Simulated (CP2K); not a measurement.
# AM1 run of CH2BClNP (SMILES N#CB(P)Cl)

What is the vertical singlet–triplet gap of CH2BClNP at AM1? 

Program for the calculation: CP2K 2026.2.

3 further runs of the same task are left out: 3 set aside as unsound or not needed.

**1. The system as given**

The species is CH2BClNP (7 atoms), meant as a singlet with charge 0. As SMILES, `N#CB(P)Cl`. The coordinates come from a GFN2-xTB relaxation. This is one conformer, not always the lowest.

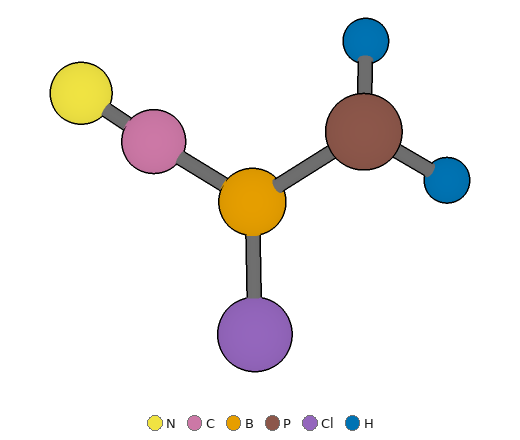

The structure, seen from a chosen angle (nitrogen yellow, carbon pink, boron amber, phosphorus brown, chlorine purple, hydrogen blue).

**2. Energy and gradient at AM1**

calc.py

```python
import numpy as np
from ase import Atoms
from ase.calculators.cp2k import CP2K

atoms = Atoms(['N', 'C', 'B', 'P', 'Cl', 'H', 'H'],
              positions=[(0.613410, -1.939970, 1.758370),
                         (0.463390, -1.289950, 0.823520),
                         (0.235020, -0.391230, -0.383440),
                         (0.064470, 1.477150, -0.137750),
                         (0.312230, -1.067140, -1.949350),
                         (-0.769200, 1.481260, 0.964540),
                         (-0.919310, 1.729900, -1.075880)])
atoms.set_cell([11.5, 13.7, 13.7])
atoms.center()
inp = """
&FORCE_EVAL
    METHOD Quickstep
    &DFT
        &QS
            METHOD AM1
            EPS_DEFAULT 1.0E-10
            &SE
                &COULOMB
                    CUTOFF [angstrom] 50
                    RC_RANGE [angstrom] 0
                &END COULOMB
                &EXCHANGE
                    CUTOFF [angstrom] 50
                    RC_RANGE [angstrom] 0
                &END EXCHANGE
            &END SE
        &END QS
        &POISSON
            PERIODIC NONE
            POISSON_SOLVER ANALYTIC
        &END POISSON
        &SCF
            SCF_GUESS ATOMIC
            EPS_SCF 1.0E-07
            MAX_SCF 80
            &DIAGONALIZATION
                ALGORITHM STANDARD
            &END DIAGONALIZATION
            &MIXING
                METHOD DIRECT_P_MIXING
                ALPHA 0.4
            &END MIXING
        &END SCF
        &PRINT
            &MOMENTS
                PERIODIC F
                REFERENCE COM
                MAX_MOMENT 1
            &END MOMENTS
            &MO ON
                ENERGIES T
                OCCUPATION_NUMBERS T
                NDIGITS 6
                &EACH
                    QS_SCF 0
                &END EACH
                ADD_LAST NUMERIC
            &END MO
            &HIRSHFELD OFF
            &END HIRSHFELD
        &END PRINT
    &END DFT
    &SUBSYS
    &END SUBSYS
&END FORCE_EVAL
"""
calculator = CP2K(command="cp2k.psmp -s", label="gas", inp=inp, basis_set=None, basis_set_file=None, potential_file=None, pseudo_potential=None, xc=None, cutoff=None, max_scf=None, charge=None, uks=False,
            force_eval_method=None, print_level="LOW", poisson_solver=None, stress_tensor=False)
atoms.calc = calculator
print("E / eV:", round(atoms.get_potential_energy(), 6))
forces = atoms.get_forces()
print(np.array2string(forces, precision=5, suppress_small=True))
print("largest force / (eV/A): %.4f" % np.linalg.norm(forces, axis=1).max())
```

On the command line:

```bash
$ OMP_NUM_THREADS=1 python calc.py
```

Standard output:

```text
E / eV: -932.715534
[[ 0.34687 -1.28223  1.75879]
 [-0.55569  1.74639 -2.07594]
 [ 0.04122  2.07549  0.13304]
 [-0.43919 -1.8598   0.27416]
 [-0.02653 -0.46582 -0.02589]
 [ 0.29629 -0.08455 -0.29879]
 [ 0.33703 -0.12948  0.23462]]
largest force / (eV/A): 2.7691
```

gas.out:

```text
CP2K| version string:                                       CP2K version 2026.2
 CP2K| Input file name                                                   gas.inp

 GLOBAL| Basis set file name                                           BASIS_SET
 GLOBAL| Potential file name                                           POTENTIAL
 GLOBAL| Coordinate file name                                      __STD_INPUT__
 GLOBAL| Method name                                                        CP2K
 GLOBAL| Project name                                                        gas
 GLOBAL| Run type                                                   ENERGY_FORCE
 GLOBAL| FFT library                                                       FFTW3
 GLOBAL| Diagonalization library                                       ScaLAPACK
 GLOBAL| Global print level                                                  LOW
 GLOBAL| Total number of message passing processes                             1
 GLOBAL| Number of threads for this process                                    1
 GLOBAL| CPU model name                                 Intel(R) Xeon(R) 6975P-C

 GENERATE|  Preliminary Number of Bonds generated:                             0
 GENERATE|  Achieved consistency in connectivity generation.

 *** WARNING in qs_kind_types.F:2264 :: Information provided in the input ***
 *** file regarding BASIS for KIND <N> will be ignored!                   ***

 *** WARNING in qs_kind_types.F:2264 :: Information provided in the input ***
 *** file regarding BASIS for KIND <C> will be ignored!                   ***

 *** WARNING in qs_kind_types.F:2264 :: Information provided in the input ***
 *** file regarding BASIS for KIND <B> will be ignored!                   ***

 *** WARNING in qs_kind_types.F:2264 :: Information provided in the input ***
 *** file regarding BASIS for KIND <P> will be ignored!                   ***

 *** WARNING in qs_kind_types.F:2264 :: Information provided in the input ***
 *** file regarding BASIS for KIND <Cl> will be ignored!                  ***

 *** WARNING in qs_kind_types.F:2264 :: Information provided in the input ***
 *** file regarding BASIS for KIND <H> will be ignored!                   ***

                                   2008 - 2015

 SEMIEMPIRICAL|                             Coulomb Integral cutoff/taper values
 SEMIEMPIRICAL| Cutoff [a.u.]                                             94.486
 SEMIEMPIRICAL| Taper  [a.u.]                                             94.486
 SEMIEMPIRICAL| Range  [a.u.]                                              0.000

 SEMIEMPIRICAL|                            Exchange Integral cutoff/taper values
 SEMIEMPIRICAL| Cutoff [a.u.]                                             94.486
 SEMIEMPIRICAL| Taper  [a.u.]                                             94.486
 SEMIEMPIRICAL| Range  [a.u.]                                              0.000

 TOTAL NUMBERS AND MAXIMUM NUMBERS

  Total number of            - Atomic kinds:                                   6
                             - Atoms:                                          7
                             - Shell sets:                                    12
                             - Shells:                                        12
                             - Primitive Cartesian functions:                 72
                             - Cartesian basis functions:                     22
                             - Spherical basis functions:                     22

  Maximum angular momentum of the orbital basis functions:                     1

 SCF PARAMETERS         Density guess:                                    ATOMIC
                        --------------------------------------------------------
                        max_scf:                                              80
                        max_scf_history:                                       0
                        max_diis:                                              4
                        --------------------------------------------------------
                        eps_scf:                                        1.00E-07
                        eps_scf_history:                                0.00E+00
                        eps_diis:                                       1.00E-01
                        eps_eigval:                                     1.00E-05
                        --------------------------------------------------------
                        level_shift [a.u.]:                             0.000000
                        --------------------------------------------------------
                        Mixing method:                           DIRECT_P_MIXING
                        --------------------------------------------------------
                        No outer SCF

 Extrapolation method: initial_guess

 Number of electrons:                                                         26
 Number of occupied orbitals:                                                 13
 Number of molecular orbitals:                                                13

 Number of orbital functions:                                                 22
 Number of independent orbital functions:                                     22

 SCF WAVEFUNCTION OPTIMIZATION

  Step     Update method      Time    Convergence         Total energy    Change
  ------------------------------------------------------------------------------
     1 P_Mix/Diag. 0.40E+00    0.0     0.91464068       -28.7356704196 -2.87E+01
     2 P_Mix/Diag. 0.40E+00    0.0     0.58144327       -30.5798953819 -1.84E+00
     3 P_Mix/Diag. 0.40E+00    0.0     0.35314992       -31.9100757321 -1.33E+00
     4 P_Mix/Diag. 0.40E+00    0.0     0.21297045       -32.7968683374 -8.87E-01
     5 P_Mix/Diag. 0.40E+00    0.0     0.12817788       -33.3639553723 -5.67E-01
     6 P_Mix/Diag. 0.40E+00    0.0     0.09123946       -33.7182776768 -3.54E-01
     7 DIIS/Diag.  0.94E-02    0.0     0.12964404       -33.9367052352 -2.18E-01
     8 P_Mix/Diag. 0.40E+00    0.0     0.00190222       -34.2766553814 -3.40E-01
     9 DIIS/Diag.  0.14E-03    0.0     0.00150173       -34.2766588811 -3.50E-06
    10 DIIS/Diag.  0.17E-03    0.0     0.00049858       -34.2766659949 -7.11E-06
    11 DIIS/Diag.  0.31E-03    0.0     0.00054085       -34.2766651603  8.35E-07
    12 DIIS/Diag.  0.34E-03    0.0     0.00017937       -34.2766653943 -2.34E-07
    13 DIIS/Diag.  0.37E-03    0.0     0.00136658       -34.2766649937  4.01E-07
    14 DIIS/Diag.  0.21E-04    0.0     0.00005878       -34.2766666766 -1.68E-06
    15 DIIS/Diag.  0.90E-05    0.0     0.00003661       -34.2766666816 -5.04E-09
    16 DIIS/Diag.  0.34E-05    0.0     0.00001789       -34.2766666830 -1.40E-09
    17 DIIS/Diag.  0.17E-05    0.0     0.00001192       -34.2766666832 -1.95E-10
    18 DIIS/Diag.  0.48E-06    0.0     0.00000313       -34.2766666833 -5.76E-11
    19 DIIS/Diag.  0.18E-06    0.0     0.00000052       -34.2766666833 -5.12E-12
    20 DIIS/Diag.  0.11E-06    0.0     0.00000035       -34.2766666833 -3.84E-13
    21 DIIS/Diag.  0.81E-07    0.0     0.00000038       -34.2766666833 -9.24E-14
    22 DIIS/Diag.  0.43E-07    0.0     0.00000038       -34.2766666833 -1.21E-13
    23 DIIS/Diag.  0.59E-07    0.0     0.00000016       -34.2766666833  1.42E-14
    24 DIIS/Diag.  0.40E-07    0.0     0.00000009       -34.2766666833 -2.13E-14

  *** SCF run converged in    24 steps ***

  Core-core repulsion energy [eV]:                           1440.55292112759093
  Core Hamiltonian energy [eV]:                             -1473.91417985602766
  Two-electron integral energy [eV]:                        -1798.70855142664755
  Electronic energy [eV]:                                   -2373.26845556935177

  Total energy [eV]:                                         -932.71553444176050

  Atomic reference energy [eV]:                               933.61692869638568
  Heat of formation [kcal/mol]:                                20.78664697110539

 MO| EIGENVALUES AND OCCUPATION NUMBERS
 MO|
 MO|  Index      Eigenvalue [a.u.]        Eigenvalue [eV]             Occupation
 MO|      1              -1.401937             -38.148639               2.000000
 MO|      2              -1.362438             -37.073818               2.000000
 MO|      3              -0.936645             -25.487406               2.000000
 MO|      4              -0.771133             -20.983603               2.000000
 MO|      5              -0.656499             -17.864236               2.000000
 MO|      6              -0.545834             -14.852904               2.000000
 MO|      7              -0.531300             -14.457408               2.000000
 MO|      8              -0.526421             -14.324640               2.000000
 MO|      9              -0.488455             -13.291540               2.000000
 MO|     10              -0.484642             -13.187777               2.000000
 MO|     11              -0.482911             -13.140678               2.000000
 MO|     12              -0.443777             -12.075793               2.000000
 MO|     13              -0.391606             -10.656133               2.000000
 MO| Sum:                                                              26.000000
 MO| E(Fermi):           -0.391606 a.u.        -10.656133 eV

 SE_DIPOLE| Dipole type                                             non-periodic
 SE_DIPOLE| Moment [a.u.]           0.96841947      -0.33198631       0.40871086
 SE_DIPOLE| Moment [Debye]          2.46147653      -0.84382496       1.03883930
 SE_DIPOLE| Derivative [a.u.]       0.00000000       0.00000000       0.00000000

 ENERGY| Total FORCE_EVAL ( QS ) energy [hartree]            -34.276666683272431

 -------------------------------------------------------------------------------
 -                                                                             -
 -                                T I M I N G                                  -
 -                                                                             -
 -------------------------------------------------------------------------------
 SUBROUTINE                       CALLS  ASD         SELF TIME        TOTAL TIME
                                MAXIMUM       AVERAGE  MAXIMUM  AVERAGE  MAXIMUM
 CP2K                                 1  1.0    0.080    0.080    0.116    0.116
 qs_forces                            1  2.0    0.000    0.000    0.025    0.025
 qs_energies                          1  3.0    0.000    0.000    0.023    0.023
 scf_env_do_scf                       1  4.0    0.000    0.000    0.022    0.022
 scf_env_do_scf_inner_loop           24  5.0    0.001    0.001    0.022    0.022
 qs_scf_new_mos                      24  6.0    0.000    0.000    0.016    0.016
 calculate_dm_sparse                 24  7.0    0.000    0.000    0.008    0.008
 cp_dbcsr_plus_fm_fm_t               24  8.0    0.000    0.000    0.008    0.008
 read_input                           1  2.0    0.004    0.004    0.007    0.007
 dbcsr_multiply_generic              24  9.0    0.000    0.000    0.006    0.006
 rebuild_ks_matrix                   25  6.9    0.000    0.000    0.005    0.005
 build_se_fock_matrix                25  7.9    0.000    0.000    0.005    0.005
 qs_ks_update_qs_env                 24  6.0    0.000    0.000    0.004    0.004
 build_fock_matrix_coulomb           25  8.9    0.001    0.001    0.003    0.003
 eigensolver_simple                  24  7.0    0.000    0.000    0.003    0.003
 -------------------------------------------------------------------------------

 -------------------------------------------------------------------------------
```

Run time: 1.4 s. Hardware: 1 thread of Intel Xeon 6975P-C (Granite Rapids), shared host; peak memory 0.18 GiB.

(Part 1 of 2 ends here.)
